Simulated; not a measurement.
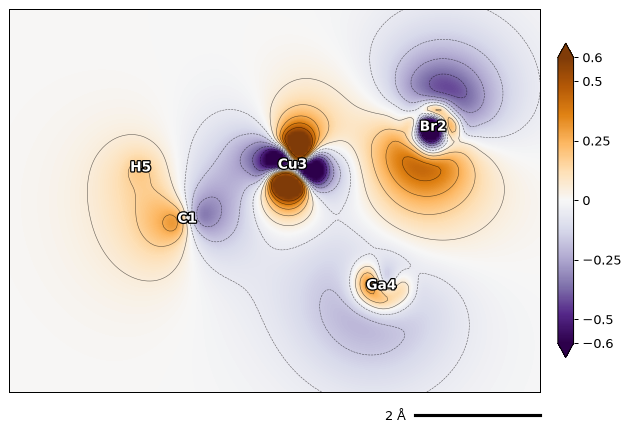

The picture shows: CH3BrCuGa. The HOMO−1 on the plane of atoms Cu3, Br2 and Ga4 (values in Å⁻³ᐟ²; the overall sign is arbitrary).

Geometry: r2SCAN-D4/def2-SVP.

Method: isolated molecule in a Gaussian basis; Kohn-Sham density functional theory, functional PBE0.

The calculation's input:

```
crystal:
  periodic: [false, false, false]
  atoms:
    - {symbol: C, position_ang: [0.368666, -2.443791, 0.992315]}
    - {symbol: Br, position_ang: [0.811910, 1.198753, 3.070997]}
    - {symbol: Cu, position_ang: [0.720824, -0.906228, 2.051739]}
    - {symbol: Ga, position_ang: [-0.817271, 0.623601, 1.023859]}
    - {symbol: H, position_ang: [1.049894, -3.223145, 1.386973]}
    - {symbol: H, position_ang: [-0.663867, -2.820632, 1.084124]}
    - {symbol: H, position_ang: [0.594622, -2.310161, -0.078929]}
basis:
  gaussian: {orbitals: def2-TZVPD}
hamiltonian: {xc: pbe0}
output: {forces: true, orbitals: {seedname: orbitals}}
```

Command:

```sh
dft run input.yaml --threads 2 --pin off --max-ram 4350MiB --events-out events.jsonl --progress --plain --runs-dir runs
```

Where does this orbital lie, and at what energy?

Answer. By Hirshfeld shares it lies mainly on Br2 (about 40 %), Cu3 (about 30 %), Ga4 (about 20 %) and C1 (about 10 %). Its energy is −7.70 eV.

Run time: the run behind this (7 atoms in its input) took 19 s (wall time) on 2 threads of Arm Neoverse V1. The host was shared with other jobs. The program was a development build.
